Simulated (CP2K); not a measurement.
**B3LYP/6-31G(d) (spherical functions) run of C4H4N2 (pyrazine)**

What is the energy change on altering one bond length of C4H4N2 (pyrazine) at B3LYP/6-31G* (spherical functions)? 

The calculation is run with CP2K 2026.2.

1 further run of the same task is left out (set aside as unsound or not needed).

### 1 The structure to begin with

C4H4N2 has 10 atoms, charge 0, and is taken as a singlet. As SMILES, `c1cnccn1`. The shape is that of a PBE0-D4/def2-TZVP optimisation.

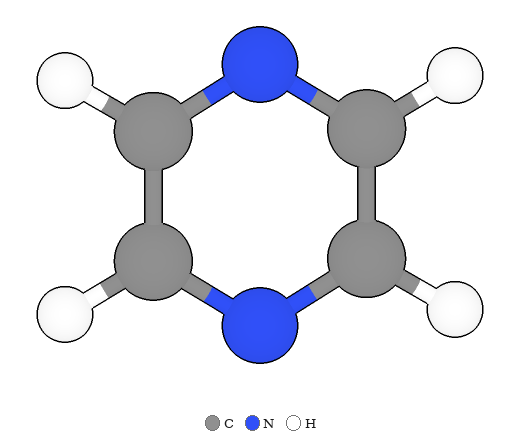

Viewed from a chosen angle; carbon grey, nitrogen blue, hydrogen white.

### 2 The energy at B3LYP/6-31G(d) (spherical functions)

molecule.xyz reads:

```xyz
10

C      0.476600    -0.947700    -0.800200
C     -0.498600    -1.217100     0.150600
N     -0.972600    -0.276100     0.956700
C     -0.460000     0.937500     0.800700
C      0.515200     1.206900    -0.150000
N      0.989300     0.265900    -0.956100
H      0.851400    -1.732600    -1.450700
H     -0.905400    -2.218000     0.262200
H     -0.834800     1.722400     1.451200
H      0.922000     2.207800    -0.261700
```

job.inp reads:

```
&GLOBAL
  PROJECT job
  RUN_TYPE ENERGY
  PRINT_LEVEL MEDIUM
&END GLOBAL

&FORCE_EVAL
  METHOD QUICKSTEP
  &DFT
    BASIS_SET_FILE_NAME ./6_31gs.basis
    POTENTIAL_FILE_NAME POTENTIAL
    ! Quickstep
    &QS
      METHOD GAPW
      EPS_DEFAULT 1.0E-10
    &END QS
    &MGRID
      CUTOFF 280
      REL_CUTOFF 50
      NGRIDS 4
    &END MGRID
    ! no periodic images
    &POISSON
      PERIODIC NONE
      POISSON_SOLVER MULTIPOLE
    &END POISSON
    &SCF
      SCF_GUESS ATOMIC
      EPS_SCF 1.0E-07
      MAX_SCF 80
      ADDED_MOS 3
      &DIAGONALIZATION
        ALGORITHM STANDARD
      &END DIAGONALIZATION
      &MIXING
        METHOD DIRECT_P_MIXING
        ALPHA 0.4
      &END MIXING
    &END SCF
    &XC
      &XC_FUNCTIONAL
        &HYB_GGA_XC_B3LYP
        &END HYB_GGA_XC_B3LYP
      &END XC_FUNCTIONAL
      &HF
        FRACTION 0.2
        &SCREENING
          EPS_SCHWARZ 1.0E-10
        &END SCREENING
        &MEMORY
          MAX_MEMORY 1050
        &END MEMORY
      &END HF
    &END XC
    ! extra output
    &PRINT
      &MOMENTS
        PERIODIC F
        REFERENCE COM
        MAX_MOMENT 1
      &END MOMENTS
      &MO ON
        ENERGIES T
        OCCUPATION_NUMBERS T
        NDIGITS 6
        &EACH
          QS_SCF 0
        &END EACH
        ADD_LAST NUMERIC
      &END MO
      &LOWDIN ON
      &END LOWDIN
      &HIRSHFELD OFF
      &END HIRSHFELD
    &END PRINT
  &END DFT
  &SUBSYS
    &CELL
      ABC 9 11.4 9.9
      PERIODIC NONE
    &END CELL
    &TOPOLOGY
      COORD_FILE_NAME molecule.xyz
      COORD_FILE_FORMAT XYZ
      &CENTER_COORDINATES
      &END CENTER_COORDINATES
    &END TOPOLOGY
    &KIND C
      BASIS_SET 6-31Gs
      POTENTIAL ALL
      LEBEDEV_GRID 194
      RADIAL_GRID 100
    &END KIND
    &KIND N
      BASIS_SET 6-31Gs
      POTENTIAL ALL
      LEBEDEV_GRID 194
      RADIAL_GRID 100
    &END KIND
    &KIND H
      BASIS_SET 6-31Gs
      POTENTIAL ALL
      LEBEDEV_GRID 194
      RADIAL_GRID 100
    &END KIND
  &END SUBSYS
&END FORCE_EVAL
```

Started as:

```bash
$ OMP_NUM_THREADS=1 cp2k.psmp job.inp > job.out
```

The log of the run:

```text
CP2K| version string:                                       CP2K version 2026.2
[...]
 GLOBAL| Method name                                                        CP2K
[...]
 GLOBAL| Run type                                                         ENERGY
[...]
 DFT| Spin restricted Kohn-Sham (RKS) calculation                            RKS
 DFT| Multiplicity                                                             1
[...]
 DFT| Charge                                                                   0
[...]
 FUNCTIONAL| HYB_GGA_XC_B3LYP:
[...]
 QS| Method:                                                                GAPW
[...]
 QS| Density cutoff [a.u.]:                                                140.0
[...]
 QS| Relative density cutoff [a.u.]:                                        25.0
[...]
                             - Atoms:                                         10
[...]
                             - Spherical basis functions:                     92
[...]
 Number of electrons:                                                         42
[...]
     1 P_Mix/Diag. 0.40E+00   15.1     0.51881814      -265.8813323846 -2.66E+02
[...]
    15 DIIS/Diag.  0.17E-06    8.2     0.00000009      -264.3094181989 -1.71E-12
  *** SCF run converged in    15 steps ***
[...]
  Overlap energy of the core charge distribution:               0.00000886363356
  Self energy of the core charge distribution:               -217.69203579805162
  Core Hamiltonian energy:                                    -41.83620852927942
  Hartree energy:                                              82.55846666717538
  Exchange-correlation energy:                                -11.58460468557561
  Hartree-Fock Exchange energy:                                -7.07929685820800
[...]
                     Mulliken Population Analysis
 #  Atom  Element  Kind  Atomic population                           Net charge
       1     C        1          5.994422                              0.005578
       2     C        1          5.994492                              0.005508
       3     N        2          7.309060                             -0.309060
       4     C        1          5.994411                              0.005589
       5     C        1          5.994494                              0.005506
       6     N        2          7.309074                             -0.309074
       7     H        3          0.850730                              0.149270
       8     H        3          0.851290                              0.148710
       9     H        3          0.850736                              0.149264
      10     H        3          0.851290                              0.148710
 # Total charge                             42.000000                 -0.000000
[...]
  Dipole moment [Debye]
    X= -0.1529187E-03 Y= -0.1013919E-03 Z= -0.1264404E-03  Total=      0.0002228
 ENERGY| Total FORCE_EVAL ( QS ) energy [hartree]           -264.309418198932008
[...]
```

It took 2 min on 1 thread of Intel Xeon at 2.50GHz (Skylake/Cascade Lake), shared host; peak memory 0.66 GiB.

### 3 The distorted shape at the same level

calc.inp reads:

```
&GLOBAL
    PROJECT calc
    RUN_TYPE ENERGY
    PRINT_LEVEL MEDIUM
&END

&FORCE_EVAL
    METHOD QUICKSTEP
    &DFT
        BASIS_SET_FILE_NAME ./6_31gs.basis
        POTENTIAL_FILE_NAME POTENTIAL
        &QS
            METHOD GAPW
            EPS_DEFAULT 1.0E-10
        &END
        &MGRID
            CUTOFF 280
            REL_CUTOFF 50
            NGRIDS 4
        &END
        # cluster boundary conditions
        &POISSON
            PERIODIC NONE
            POISSON_SOLVER MULTIPOLE
        &END
        &SCF
            SCF_GUESS ATOMIC
            EPS_SCF 1.0E-07
            MAX_SCF 100
            ADDED_MOS 3
            &DIAGONALIZATION
                ALGORITHM STANDARD
            &END
            &MIXING
                METHOD DIRECT_P_MIXING
                ALPHA 0.4
            &END
        &END
        &XC
            &XC_FUNCTIONAL
                &HYB_GGA_XC_B3LYP
                &END
            &END
            &HF
                FRACTION 0.2
                &SCREENING
                    EPS_SCHWARZ 1.0E-10
                &END
                &MEMORY
                    MAX_MEMORY 1050
                &END
            &END
        &END
        &PRINT
            &MOMENTS
                PERIODIC F
                REFERENCE COM
                MAX_MOMENT 1
            &END
            &MO ON
                ENERGIES T
                OCCUPATION_NUMBERS T
                NDIGITS 6
                &EACH
                    QS_SCF 0
                &END
                ADD_LAST NUMERIC
            &END
            &LOWDIN ON
            &END
            &HIRSHFELD OFF
            &END
        &END
    &END
    &SUBSYS
        # vacuum box
        &CELL
            ABC 9.3 11.9 10.7
            PERIODIC NONE
        &END
        &COORD
            C      0.026840    -0.005821    -0.019601
            C     -0.948360    -0.275221     0.931199
            N     -1.422360     0.665779     1.737299
            C     -0.909760     1.879379     1.581299
            C      0.065440     2.148779     0.630599
            N      0.539540     1.207779    -0.175501
            H      0.851400    -1.732600    -1.450700
            H     -1.355160    -1.276121     1.042799
            H     -1.284560     2.664279     2.231799
            H      0.472240     3.149679     0.518899
        &END
        &TOPOLOGY
            &CENTER_COORDINATES
            &END
        &END
        &KIND C
            BASIS_SET 6-31Gs
            POTENTIAL ALL
            LEBEDEV_GRID 194
            RADIAL_GRID 100
        &END
        &KIND N
            BASIS_SET 6-31Gs
            POTENTIAL ALL
            LEBEDEV_GRID 194
            RADIAL_GRID 100
        &END
        &KIND H
            BASIS_SET 6-31Gs
            POTENTIAL ALL
            LEBEDEV_GRID 194
            RADIAL_GRID 100
        &END
    &END
&END
```

Started as:

```bash
$ OMP_NUM_THREADS=1 cp2k.psmp -i calc.inp > calc.out 2>&1
```

The log of the run (excerpt; [...] marks lines left out):

```text
CP2K| version string:                                       CP2K version 2026.2
[...]
 GLOBAL| Method name                                                        CP2K
[...]
 GLOBAL| Run type                                                         ENERGY
[...]
 DFT| Spin restricted Kohn-Sham (RKS) calculation                            RKS
 DFT| Multiplicity                                                             1
[...]
 DFT| Charge                                                                   0
[...]
 FUNCTIONAL| HYB_GGA_XC_B3LYP:
[...]
 QS| Method:                                                                GAPW
[...]
 QS| Density cutoff [a.u.]:                                                140.0
[...]
 QS| Relative density cutoff [a.u.]:                                        25.0
[...]
                             - Atoms:                                         10
[...]
                             - Spherical basis functions:                     92
[...]
 Number of electrons:                                                         42
[...]
     1 P_Mix/Diag. 0.40E+00   13.7     0.51785230      -265.6315621164 -2.66E+02
[...]
    22 DIIS/Diag.  0.59E-07    7.0     0.00000002      -264.1342227187  2.84E-13
  *** SCF run converged in    22 steps ***
[...]
  Overlap energy of the core charge distribution:               0.00000789398169
  Self energy of the core charge distribution:               -217.69203579805162
  Core Hamiltonian energy:                                    -42.26852577804430
  Hartree energy:                                              82.98154041303599
  Exchange-correlation energy:                                -11.41815851939643
  Hartree-Fock Exchange energy:                                -7.02115005277553
[...]
                     Mulliken Population Analysis
 #  Atom  Element  Kind  Atomic population                           Net charge
       1     C        1          5.838861                              0.161139
       2     C        1          6.025959                             -0.025959
       3     N        2          7.286041                             -0.286041
       4     C        1          5.994170                              0.005830
[...]
  Dipole moment [Debye]
    X= -0.7044906E+00 Y=  0.1816192E+01 Z=  0.1329830E+01  Total=      2.3586665
 ENERGY| Total FORCE_EVAL ( QS ) energy [hartree]           -264.134222718735941
[...]
```

Wall time 2.8 min (1 thread of Intel Xeon at 2.50GHz (Skylake/Cascade Lake), shared host); peak memory 0.7 GiB.

### 4 Summary of results

Level: B3LYP/6-31G* (spherical functions).

| quantity | value |
| --- | --- |
| first shape: total energy | -264.30942 Eh |
| first shape: dipole moment | 0.00 D |
| first shape: HOMO energy | -6.76 eV |
| first shape: LUMO energy | -1.33 eV |
| first shape: HOMO–LUMO gap | 5.43 eV |
| distorted shape: total energy | -264.13422 Eh |
| distorted shape: dipole moment | 2.36 D |
| distorted shape: HOMO energy | -6.58 eV |
| distorted shape: LUMO energy | -3.23 eV |
| distorted shape: HOMO–LUMO gap | 3.35 eV |
| energy change with the C1–H7 bond stretched from 1.086 to 2.389 Å | 4.767 eV |

One bond (distorted shape) is far stretched, which a spin-restricted single reference describes badly; a broken-symmetry solution may lie lower. With the C1–H7 bond stretched from 1.086 to 2.389 Å the energy rises by 4.77 eV (460 kJ/mol). The first shape isn't relaxed at this level, so the change isn't measured from a minimum. A restricted reference can't describe the breaking bond well at this length.
